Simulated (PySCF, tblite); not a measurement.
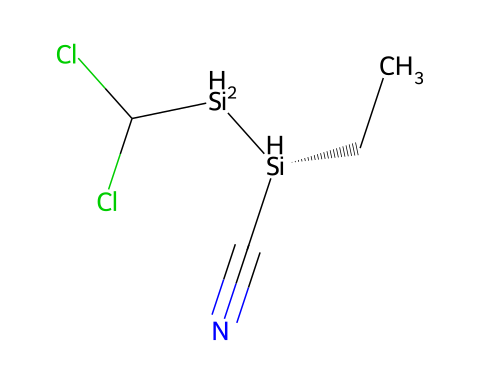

> Write the SMILES.

CC[Si@H](C#N)[SiH2]C(Cl)Cl

> Give the formula, hydrogens included.

C4H9Cl2NSi2.

> An optimisation with GFN2-xTB gave a structure of which point group?

C1.

The parts below concern this one geometry. Atoms keep their numbers from picture to picture. Computed geometry: GFN2-xTB optimisation. A GFN2-xTB frequency run at this geometry shows a minimum.

### Electronic properties

A GFN2-xTB frequency run at this geometry shows a minimum. Level of theory: PBE0/pcSseg-1, gas phase (PySCF 2.14.0).

Computed properties:

- dipole moment: 4.17 D
- HOMO energy (Kohn–Sham orbital): −8.27 eV
- LUMO energy (Kohn–Sham orbital): −1.35 eV
- HOMO–LUMO gap: 6.92 eV

### Charges

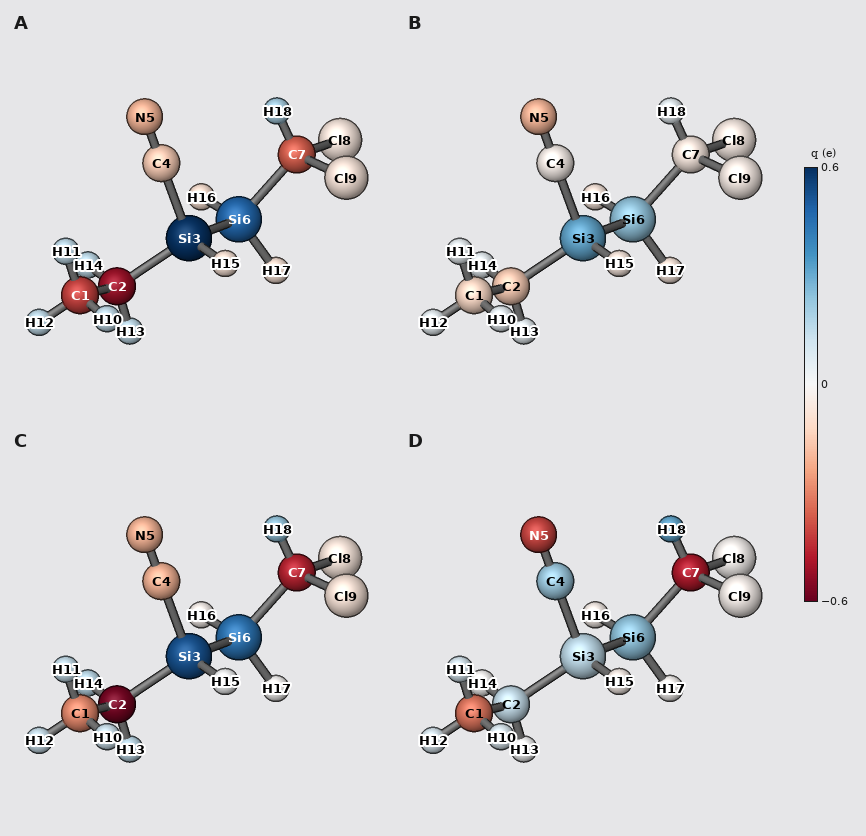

Atomic charges of one calculation by 4 schemes, on one colour scale. A GFN2-xTB frequency run at this geometry shows a minimum. Computed with PBE0/pcSseg-1 (PySCF 2.14.0).

> The schemes are ESP-fitted, Hirshfeld, IAO, Mulliken. Which panel shows which?

A IAO, B Hirshfeld, C Mulliken, D ESP-fitted.

List the charges (e), one line for each set of equivalent atoms.

```tsv
atom	IAO	Hirshfeld	Mulliken	ESP-fitted
C1	−0.41	−0.11	−0.28	−0.32
C2	−0.52	−0.15	−0.57	0.14
Si3	0.59	0.31	0.52	0.15
C4	−0.15	−0.03	−0.20	0.22
N5	−0.20	−0.20	−0.20	−0.40
Si6	0.48	0.24	0.44	0.24
C7	−0.36	−0.06	−0.46	−0.48
Cl8	−0.06	−0.04	−0.06	−0.02
Cl9	−0.07	−0.04	−0.07	−0.02
H10	0.14	0.04	0.12	0.08
H11	0.15	0.04	0.14	0.09
H12	0.15	0.05	0.13	0.09
H13	0.15	0.04	0.15	0.00
H14	0.15	0.04	0.16	−0.01
H15	−0.08	−0.06	0.01	−0.03
H16	−0.09	−0.06	−0.02	−0.03
H17	−0.08	−0.06	−0.01	−0.01
H18	0.19	0.05	0.23	0.31
```

### Quadrupole coupling

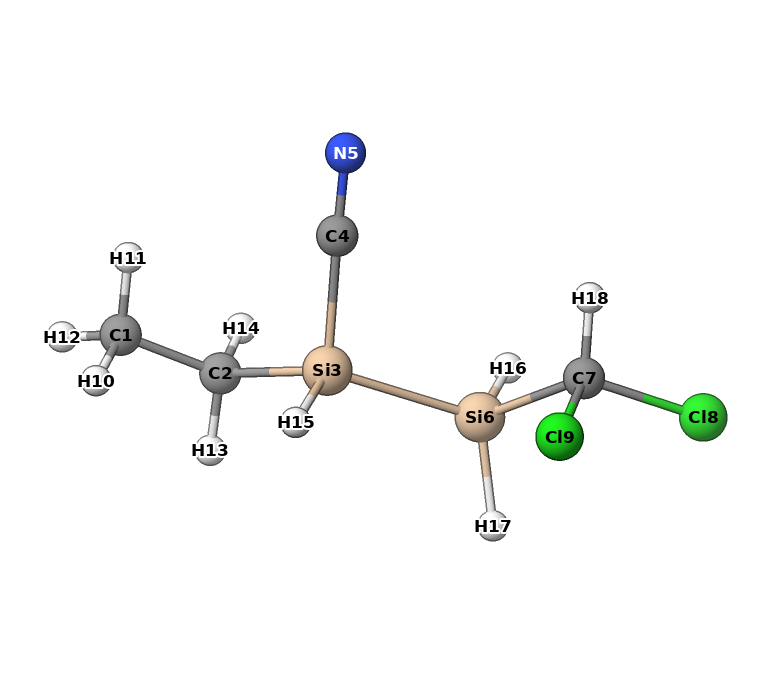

A GFN2-xTB frequency run at this geometry shows a minimum. Electric field gradients from the ground-state density, PBE0/pcSseg-1 (PySCF 2.14.0), non-relativistic apart from any core potentials.

Give the largest field-gradient component, the quadrupole coupling constant and the asymmetry for 14N at N5 (Q = 20.44 mb), 35Cl at Cl8 (Q = −81.7 mb), 35Cl at Cl9 (Q = −81.7 mb), 2H at H10 (Q = 2.86 mb), 2H at H11 (Q = 2.86 mb), 2H at H12 (Q = 2.86 mb), 2H at H13 (Q = 2.86 mb).

| atom | V_zz (a.u.) | e²qQ/h (MHz) | η |
| --- | --- | --- | --- |
| N5 | −1.149 | −5.52 | 0.02 |
| Cl8 | 4.125 | −79.2 | 0.06 |
| Cl9 | 4.048 | −77.7 | 0.07 |
| H10 | 0.314 | 0.211 | 0.03 |
| H11 | 0.310 | 0.208 | 0.03 |
| H12 | 0.313 | 0.210 | 0.02 |
| H13 | 0.309 | 0.208 | 0.02 |

Mulliken values depend strongly on the basis set and can even reverse the polarity of a bond. The geometry is semi-empirical. Around Si such bond lengths and angles can be off by a tenth of an ångström or more and by several degrees, and values that hang on the shape move with them.

Wall-clock times with 18 atoms in the input: PBE0/pcSseg-1 NMR shielding in PySCF, 27 s, on one thread of AMD EPYC 9R45. The hosts were shared with other jobs.
